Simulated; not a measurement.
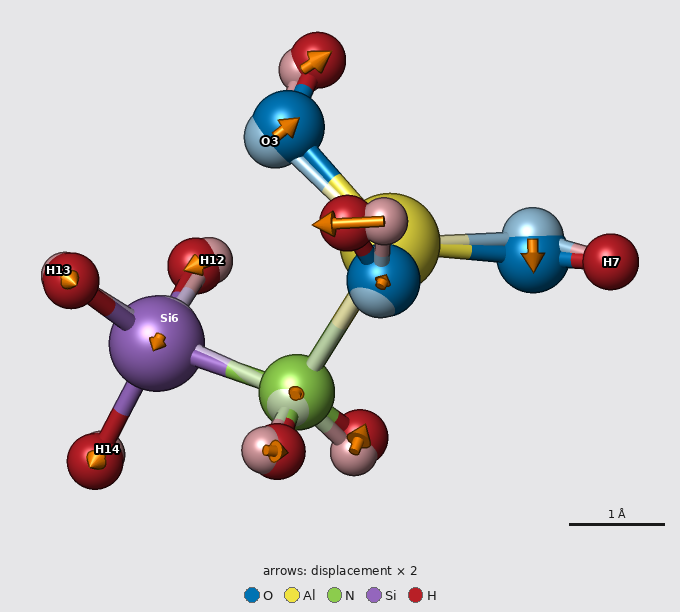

This is a relaxation of AlSiNH$_{8}$O$_{3}$. The starting structure is drawn faded, the final one solid; orange arrows show the displacements, 2 times their true length. The two geometries are superimposed by the best rigid fit.

The picture is a ball-and-stick view, seen from a free direction.

The start comes from PBE-D4/def2-SVP.

The calculation used RKS PBE0-D4/def2-TZVP.

The input:
```yaml
crystal:
  periodic: [false, false, false]
  atoms:
    - {symbol: O, position_ang: [-2.415364, -0.247520, 0.212629]}
    - {symbol: Al, position_ang: [-0.872789, 0.455170, 0.607154]}
    - {symbol: O, position_ang: [0.163928, -0.622203, 1.544306]}
    - {symbol: O, position_ang: [-0.693553, 2.171780, 0.847190]}
    - {symbol: N, position_ang: [0.268780, 0.284072, -1.040971]}
    - {symbol: Si, position_ang: [1.573282, -0.963112, -0.691610]}
    - {symbol: H, position_ang: [-3.185328, 0.329072, 0.095344]}
    - {symbol: H, position_ang: [-0.221168, -1.417097, 1.945825]}
    - {symbol: H, position_ang: [-0.793073, 2.547278, 1.735021]}
    - {symbol: H, position_ang: [0.663233, 1.216860, -1.238218]}
    - {symbol: H, position_ang: [-0.299258, 0.021132, -1.859430]}
    - {symbol: H, position_ang: [0.946320, -2.296367, -0.449957]}
    - {symbol: H, position_ang: [2.527195, -0.436931, 0.324362]}
    - {symbol: H, position_ang: [2.324993, -1.071532, -2.002843]}
basis:
  gaussian: {orbitals: def2-TZVP}
hamiltonian: {xc: pbe0, dispersion: d4}
relax: {f_tol: 0.005, max_steps: 150}
```

Launched with:
```bash
dft run in.yaml --threads 4 --pin off --events-out ev --progress --plain --max-ram 11315MiB
```

What did the optimiser do to the structure, and how much energy did it gain?

Answer. The largest move after the best rigid fit is that of H9, 0.39 Å. Largest moves by element: H 0.39 Å, O 0.19 Å, Si 0.10 Å, N 0.08 Å, Al 0.04 Å. Near-neighbour distances that change, for instance: O3–Si6 2.665 → 2.886 Å, N5–Si6 1.838 → 1.795 Å, Al2–O3 1.765 → 1.730 Å, Si6–H14 1.515 → 1.490 Å. Bond angles that change, for instance: O1–Al2–N5 106.4° → 100.6°, Al2–N5–H11 111.1° → 106.1°, O3–Al2–N5 92.9° → 97.0°. Among other motions, groups turn about Al2–O4 by about 35°. After 14 accepted moves (17 points after the start) the energy has fallen by 8.68 kJ/mol. The largest force component goes from 0.67 to 0.0039 eV/Å. The line search rejected the trial steps at points 6, 8, 12 of the run, counted from 0.

Timing: a run of the PBE0-D4/def2-TZVP relaxation behind this (14 atoms in its input) needed 54 s of wall time on 4 threads of Intel Xeon 6975P-C. The host was shared, and the program was a development build.
